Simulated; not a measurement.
# Wannier-function calculation of MgSnSb₂

System: MgSnSb₂ (R3m, 4 atoms in the cell).
Method: maximally localised Wannier functions of PBE bands, plane waves, PAW, no spin polarisation.

The structure was built on a prototype by a generator; it need not be a known phase. The geometry comes from this level: r2SCAN. It belongs to a series of runs on one base structure; here: anion p. Figures and captions count atoms from 1; the log counts them from 0 in places.

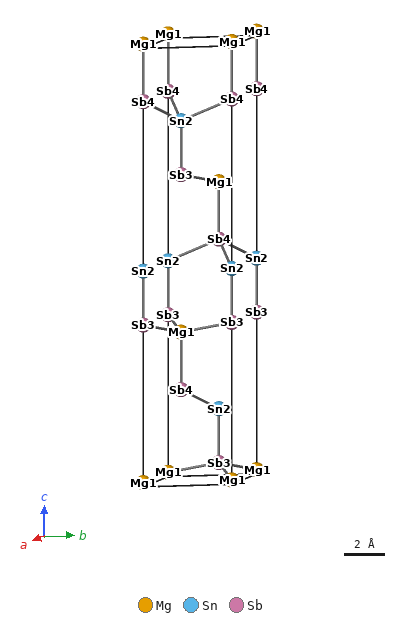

The structure (ball-and-stick view of the cell 3 times as large as that of the calculation, set on its symmetry axes, seen slightly off an axis; atoms are numbered from 1 in the order of the input). An atom can appear more than once, as a periodic image. Near neighbours in the periodic cell (some may lie outside the picture): Mg has 4 Sb at 2.74 to 2.94 Å; Sn has 4 Sb at 2.76 to 2.93 Å; Sb has 3 Mg at 2.74 Å and 1 Sn at 2.76 Å; Sb has 1 Mg at 2.94 Å and 3 Sn at 2.93 Å.

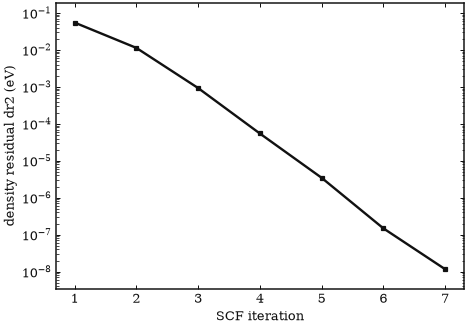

Convergence of the self-consistent field: density residual dr2 against the SCF iteration. The residual falls at every step.

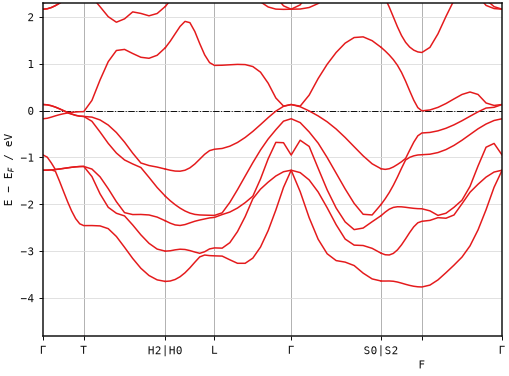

Band structure along Γ–T–H2|H0–L–Γ–S0|S2–F–Γ, with energies from the Fermi level. Bands cross the Fermi level: a metal at this level of theory.

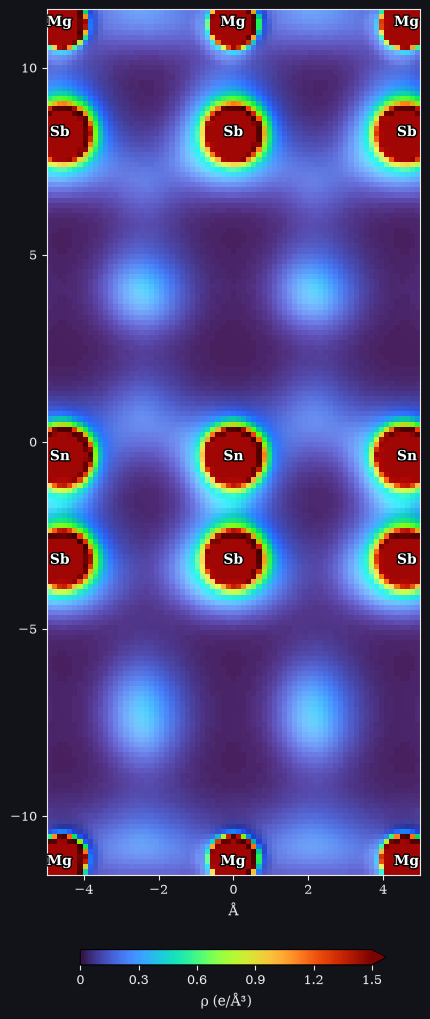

Valence electron density on the (100) plane of the conventional cell. Sn–Sb (2.76 Å): the density is about 0.4 e/Å³ at the midpoint. Mg–Sb (2.94 Å): ρ is about 0.24 e/Å³ halfway, with its minimum of 0.15 e/Å³ about 1.1 Å from Mg. Away from the nuclei the density in this plane falls to 0.008 e/Å³ at its lowest. The fields are those of the smooth PAW valence density.

The input that produced these results follows, with the program's output.

### Input
```yaml
crystal:
  lattice:
    - [2.3195360567, 1.3391847667, 7.4765905029]
    - [-2.3195360567, 1.3391847667, 7.4765905029]
    - [0.0, -2.6783695334, 7.4765905029]
  atoms:
    - { symbol: Mg, position: [1.0097811931, 0.0097811931, 0.0097811931] }
    - { symbol: Sn, position: [0.4922638978, 0.4922638978, 0.4922638978] }
    - { symbol: Sb, position: [0.3691553152, 0.3691553152, 0.3691553152] }
    - { symbol: Sb, position: [0.8787995939, 0.8787995939, 0.8787995939] }
kpoints:
  mp_grid: { grid: [6, 6, 6] }
  band_path:
    path:
      - [[0.0, 0.0, 0.0], [-0.5, -0.5, -0.5], [-0.5, -0.1880552762211, -0.8119447237789]]
      - [[-0.1880552762211, 0.1880552762211, -0.5], [-9.938456506577e-17, -6.404506860506e-17, -0.5], [0.0, 0.0, 0.0], [-2.896483976249e-17, 0.3440276381106, -0.3440276381106]]
      - [[-0.3440276381106, -1.280901372101e-16, -0.6559723618894], [-0.5, -5.741114428871e-17, -0.5], [0.0, 0.0, 0.0]]
    npoints: 10
hamiltonian:
  xc: pbe
scf:
  occupations: { method: fermi_dirac, width: 0.02 }
  n_extra_bands: 6
output:
  forces: false
  stress: false
  eigenvalues: true
  wannier:
    kmesh: [4, 4, 4]
    projections: [{ species: Sb, l: p, shell: 5 }]
    minimise: true
    write_hr: true
    conv_tol: 1.0e-08
    max_iter: 3000
  write_density: true
  write_potential: true
  elf: true
  volumetric_format: npy
```

### File wannier.win
```
! dft wannier90 interface
! projections by site (counted from 0) and shell: 2 5P, 3 5P
! states of the run's bands (counted from 1): combinations of 23-29
! their least projectability: 0.2470
num_bands = 6
num_wann  = 6
num_iter  = 2000
conv_tol = 1e-8
conv_window = 5
guiding_centres = true
ws_search_size = 3 2 2
write_hr = true

begin unit_cell_cart
Ang
        2.319536056673337        1.339184766715394             7.4765905029
       -2.319536056673337        1.339184766715394             7.4765905029
                      0.0       -2.678369533430788             7.4765905029
end unit_cell_cart

begin atoms_frac
Mg              1.0097811931             0.0097811931             0.0097811931
Sn              0.4922638978             0.4922638978             0.4922638978
Sb              0.3691553152             0.3691553152             0.3691553152
Sb              0.8787995939             0.8787995939             0.8787995939
end atoms_frac

mp_grid = 4 4 4
```

Command:
```bash
dft run input.yaml --threads 4 --pin off --max-ram 3686MiB --backend cpu --events-out ev --progress --plain --runs-dir out
```

### The program's output
```
basis.fft_grid_basis auto: the FFT boxes are laid along the combinations [[1, -1, 0], [0, 1, 0], [0, -1, 1]] of the cell's own vectors, 4.639, 7.942 and 4.639 Å long. The dense box has 32×54×32 points. Along the cell's own vectors, as sized, it would have 54×54×54, 2.85 times as many. Of the 6 symmetry operations that the crystal satisfies within crystal.symmetry.tolerance (time reversal apart; of a slab, those that keep its plane) the dense box along the cell's own vectors carries 6, and the one as laid loses 4 of those. basis.fft_grid_basis: typed keeps the cell's own vectors: state it where this run's energies or levels are differenced outside the engine with another run's, or held beside a run that keeps those vectors. Those combinations have planes normal to reciprocal vector 3, as the cell's own vectors have. Each planar average written beside output.write_density, output.write_potential has a row for each plane of the box: 32. The volumetric files lie along those combinations, not along the cell's own vectors: a cube or XSF file states them, and fields.json those of NumPy files.
scf.n_extra_bands = 6 over 27 filled bands (N_el = 54.0): the run solves 33 bands
Engine: dft, aarch64-unknown-linux-gnu
Pseudopotentials: kind: paw
Pseudopotential: Mg, paw, valence charge 10, recommended cutoff 420 eV (normal), Mg.paw
Pseudopotential: Sn, paw, valence charge 14, recommended cutoff 420 eV (normal), Sn.paw
Pseudopotential: Sb, paw, valence charge 15, recommended cutoff 420 eV (normal), Sb.paw
Functional definition: PBE
  parameter kappa = 0.804
  parameter beta = 0.06672455060314922
  exchange = pbe_x(kappa = kappa, mu = beta*pi^2/3)
  correlation = pbe_c(beta = beta)
Crystal: 4 atoms, lattice volume = 139.347 Å³
Basis set: ecut = 420 eV, 2755 PW (Γ), FFT grids on a1−a2, a2, −a2+a3
Bands: 33, of which v1, the nominal top of the filled ones, is band 27 counted from 1 (26 counted from 0)
Symmetry: 6 space group operations
Space group: R3m (ITA 160), of the structure as read, at distance tolerance 5.2e-5 Å
k-points: 32 of 216 (time reversal used)
Non-local potential: Mg, projectors of the file, l = 0: 3, l = 1: 2, l = 2: 1
Non-local potential: Sn, projectors of the file, l = 0: 2, l = 1: 2, l = 2: 2, l = 3: 2
Non-local potential: Sb, projectors of the file, l = 0: 2, l = 1: 2, l = 2: 2, l = 3: 2
PAW form: soft (Blöchl's): semilocal exchange-correlation on the pseudo side does not see the compensation charge
PAW one-centre angular grid: Mg, 110 points (default); XC on 64 Gauss nodes
PAW one-centre angular grid: Sn, 590 points (default); XC on 64 Gauss nodes
PAW one-centre angular grid: Sb, 590 points (default); XC on 64 Gauss nodes
Initial density: superposition of atomic densities (neutral atoms: chi_scale 0, normalization atom), corrected by the library's trained network
Initial wavefunctions: pseudopotential atomic-orbital guess
Functional: x = pbe(κ = 0.804, μ = 0.2195149727645171), c = pbe(β = 0.06672455060314922)
SCF iter   1: F=—  HF=-20917.389991 eV  |F-HF|=—  |Δ(HF+E_count)|=         —  Δρ=2.20e-3  dr2=5.47e-2  ethr=1.77e-3  ⟨swp⟩=7.8  Hψ=4824  notcnv=0  defer=2
preconditioner: auto → LDOS  [insulator: Δε(μ)=0.058 eV  Ē_g=7.512 eV  σ=0.020 eV  W_gap=0.56  n_scr=28 (ndim 8)  ℏωp=12.6 eV  f_vac=0.095  D(μ)=0.78/eV (n_scr^D=2)  ε∞_Penn≈3.8  β→1.0]
SCF iter   2: F=—  HF=-20917.379573 eV  |F-HF|=—  |Δ(HF+E_count)|=   1.04e-2  Δρ=1.47e-3  dr2=1.13e-2  ethr=1.01e-4  ⟨swp⟩=3.1  Hψ=2176  notcnv=0  defer=38
SCF iter   3: F=—  HF=-20917.376724 eV  |F-HF|=—  |Δ(HF+E_count)|=   2.85e-3  Δρ=4.70e-4  dr2=9.28e-4  ethr=2.10e-5  ⟨swp⟩=3.0  Hψ=1988  notcnv=0  defer=38
SCF iter   4: F=—  HF=-20917.376494 eV  |F-HF|=—  |Δ(HF+E_count)|=   2.30e-4  Δρ=1.25e-4  dr2=5.47e-5  ethr=1.72e-6  ⟨swp⟩=2.0  Hψ=1767  notcnv=0  defer=38
SCF iter   5: F=—  HF=-20917.376499 eV  |F-HF|=—  |Δ(HF+E_count)|=   5.34e-6  Δρ=4.32e-5  dr2=3.47e-6  ethr=1.01e-7  ⟨swp⟩=2.4  Hψ=1677  notcnv=0  defer=38
SCF iter   6: F=—  HF=-20917.376500 eV  |F-HF|=—  |Δ(HF+E_count)|=   5.62e-7  Δρ=1.04e-5  dr2=1.49e-7  ethr=6.42e-9  ⟨swp⟩=2.0  Hψ=1728  notcnv=0  defer=38
SCF iter   7: F=-20917.376500 eV  HF=-20917.376500 eV  |F-HF|=7.99e-9  |Δ(HF+E_count)|=   9.86e-8  Δρ=2.80e-6  dr2=1.17e-8  ethr=1.85e-10  ⟨swp⟩=9.2  Hψ=4158  notcnv=0
SCF 1 converged in 7 iterations: F = -20917.376500 eV  dr2 = 1.17e-8
  greatest PAW one-centre occupation: 1.000 electrons in one spin orbital (limit 2), on the Mg atom at site 0 (counted from 0), in its partial waves of l = 0
NSCF: frozen V_eff on 73 k-points
NSCF: frozen V_eff on 16 k-points
the Wannier pass solved 16 of the 64 points of its mesh, and has the states at the others by symmetry: states obtained by the crystal's operations at points that were solved too leave a residual of 2.20e-13 eV (read by the count's bands and the next), within 1.11e-5 eV
NSCF: frozen V_eff on 16 k-points
the Wannier pass solved 16 of the 64 points of its mesh, and has the states at the others by symmetry: states obtained by the crystal's operations at points that were solved too leave a residual of 3.07e-13 eV (read by the count's bands and the next), within 1.11e-5 eV
SCF converged after 7 iterations
Free energy (F): -20917.376500 eV
Harris-Foulkes:  -20917.376500 eV  (|F-HF|=7.99e-9)
Internal energy: -20917.374895 eV  (E = F + TS)
E sigma→0 (E₀):  -20917.375697 eV
Entropy (-TS):   -0.001605 eV (-0.401 meV/atom)
Fermi energy:    6.094631 eV
--- Per-component energies (eV) ---
  E_band       = -926.148020
  E_kinetic    = 676.116974
  E_local      = -6741.322015  (includes V_loc(G=0)·N_el)
  E_nonlocal   = 789.438672
  E_hartree    = 3025.739971
  E_xc         = -686.728914
  E_vxc        = -323.836550  (∫ρ·V_xc dr)
  E_paw        = -13582.789140  (= ΣΔE_a)
  E_vpaw       = -1378.025609  (= ΣTr[D̂ρ^β])
  E_aug_tail   = -0.000007  (compensation charges beyond the density's cutoff)
  E_ewald      = -4397.830437
  E_smearing   = -0.001605  (= −TS)
  E_closure    = 0.000000  (closes the sum)
  Σ components = -20917.376500   (vs F -20917.376500, Δ=0.00e0)
--- Band table (eV; the first three rows and the last of 32) ---
  k-point 0: bands = ["-69.3154", "-36.0960", "-36.0569", "-36.0569", "-22.7600", "-22.7600", "-22.6829", "-22.6829", "-22.6634", "-21.8223", "-21.7559", "-21.7559", "-21.6365", "-21.6365", "-15.5530", "-15.5530", "-15.5362", "-15.5141", "-15.5141", "-4.5682", "-2.7111", "0.3438", "4.8209", "4.8209", "5.1445", "5.9198", "6.2237", "6.2237", "8.2592", "8.2592", "8.3898", "9.3068", "10.7697"]
  k-point 1: bands = ["-69.3154", "-36.0960", "-36.0570", "-36.0569", "-22.7599", "-22.7595", "-22.6830", "-22.6828", "-22.6632", "-21.8221", "-21.7561", "-21.7559", "-21.6366", "-21.6361", "-15.5544", "-15.5514", "-15.5349", "-15.5150", "-15.5144", "-4.3624", "-2.6273", "0.2844", "3.4030", "4.5175", "4.9231", "5.4140", "5.8946", "6.7704", "8.3359", "8.9100", "9.1706", "9.6921", "10.6607"]
  k-point 2: bands = ["-69.3154", "-36.0960", "-36.0571", "-36.0569", "-22.7598", "-22.7587", "-22.6831", "-22.6828", "-22.6628", "-21.8215", "-21.7564", "-21.7560", "-21.6369", "-21.6353", "-15.5571", "-15.5480", "-15.5323", "-15.5169", "-15.5152", "-3.7991", "-2.5268", "-0.1486", "2.8225", "3.6084", "4.0486", "4.5010", "5.4459", "7.0815", "8.8096", "9.2928", "9.8946", "10.1977", "11.3908"]
  k-point 31: bands = ["-69.3154", "-36.0960", "-36.0569", "-36.0569", "-22.7600", "-22.7600", "-22.6829", "-22.6829", "-22.6634", "-21.8223", "-21.7559", "-21.7559", "-21.6365", "-21.6365", "-15.5530", "-15.5530", "-15.5362", "-15.5141", "-15.5141", "-4.4489", "-3.0790", "1.2698", "3.6378", "4.9016", "4.9016", "5.9693", "5.9693", "6.0714", "8.6178", "8.6178", "8.7248", "10.3789", "11.1334"]
Wannier search: line search 1 of at most 3000: gauge-dependent spread (as the search counts it) 2.2759216 Å², largest recent change 3.9e-1 Å² and fall left 1.7e-3 Å² against conv_tol 1.0e-8 Å², 0 stops escaped
```

### File rho_z.tsv
```
# z_ang	rho[e/angstrom^3]
# format = dft-planar-average/11
# lattice	2.319536057	1.339184767	7.476590503
# lattice	-2.319536057	1.339184767	7.476590503
# lattice	0.000000000	-2.678369533	7.476590503
# sites	4
# site	12	2.319536057	1.339184767	7.695980429
# site	50	0.000000000	0.000000000	11.041366750
# site	51	0.000000000	0.000000000	8.280069371
# site	51	0.000000000	0.000000000	19.711274093
0.000000	5.630747e-1
0.248183	5.012211e-1
0.496366	3.927888e-1
0.744549	2.768910e-1
0.992732	1.943246e-1
1.240915	1.590326e-1
1.489098	1.610125e-1
1.737281	1.894942e-1
1.985464	2.452084e-1
2.233647	3.312310e-1
2.481830	4.381311e-1
2.730013	5.407662e-1
2.978196	6.113520e-1
3.226379	6.376433e-1
3.474562	6.266811e-1
3.722745	5.910361e-1
3.970928	5.364264e-1
4.219111	4.644526e-1
4.467294	3.821072e-1
4.715477	3.030870e-1
4.963660	2.403292e-1
5.211843	1.999232e-1
5.460026	1.822042e-1
5.708209	1.872817e-1
5.956392	2.184548e-1
6.204575	2.785097e-1
6.452758	3.595720e-1
6.700941	4.391719e-1
6.949124	4.956638e-1
7.197307	5.284957e-1
7.445490	5.530343e-1
7.693673	5.721281e-1
```

### File wannier.spreads.toml
```
omega_i_ang2 = 28.568764496831363
omega_d_ang2 = 0.26702541979835487
omega_od_ang2 = 1.8001676374408762
omega_total_ang2 = 30.635957554070593
least_projectability = 0.24695751911390212
b_vectors_match_mmn = true
n_iter = 28
converged = true
rejected_fitted_steps = 0

[[wannier]]
r = [0.00023563833535429176, 0.17000934724631497, 8.28072382135326]
spread = 3.453146046473563

[[wannier]]
r = [-0.00019929807787196838, -0.18457014099860375, 8.281034260241572]
spread = 3.45488888403807

[[wannier]]
r = [-0.45266006024355737, 0.2613414673932903, 19.452554638638063]
spread = 5.722369657648073

[[wannier]]
r = [0.45266024242035663, 0.2613415410268693, 19.45255459543697]
spread = 5.7223711310780345

[[wannier]]
r = [-0.0000000014078647856209275, -0.5227576326122614, 19.452529411385772]
spread = 5.722901176013693

[[wannier]]
r = [-0.000010610660342555378, 0.004124339793005882, 9.10123485024023]
spread = 6.560280658820346

[[curvature_check]]
after_line_search = 13
omega_tilde_before_ang2 = 2.2330703420877134
krylov_steps = 27
lowest_ritz_value_ang2 = -0.5636551861070995
residual_ang2 = 4.36635147847683e-16
settled = true
first_negative_step = 3
curvature_along_ang2 = -0.5636551861071
angle_rad = 0.6053089135768438
omega_tilde_after_ang2 = 2.1373502282455523
outcome = "escaped"

[[curvature_check]]
after_line_search = 28
omega_tilde_before_ang2 = 2.067193057239231
krylov_steps = 31
lowest_ritz_value_ang2 = -2.5766871740635122e-5
residual_ang2 = 9.185439255720608e-18
settled = true
first_negative_step = 9
curvature_along_ang2 = -2.576687174063514e-5
angle_rad = 0.01987358177000938
omega_tilde_lowest_ang2 = 2.0671930516127492
outcome = "no-descent"
```

### Key numbers

- outcome: converged
- space group (tolerance 0.01 Å): R3m (160)
- electrons treated: 54
- free energy: −20917.3765 eV
- total spread of the Wannier functions: 30.636 Å²
- Fermi energy: 6.095 eV
- band gap: none (metallic)
- hardware: 4 threads of Arm Neoverse V2, 24 GiB of memory available, shared host
- wall time: 12 s (CPU time 46 s)
- peak memory: 0.54 GiB
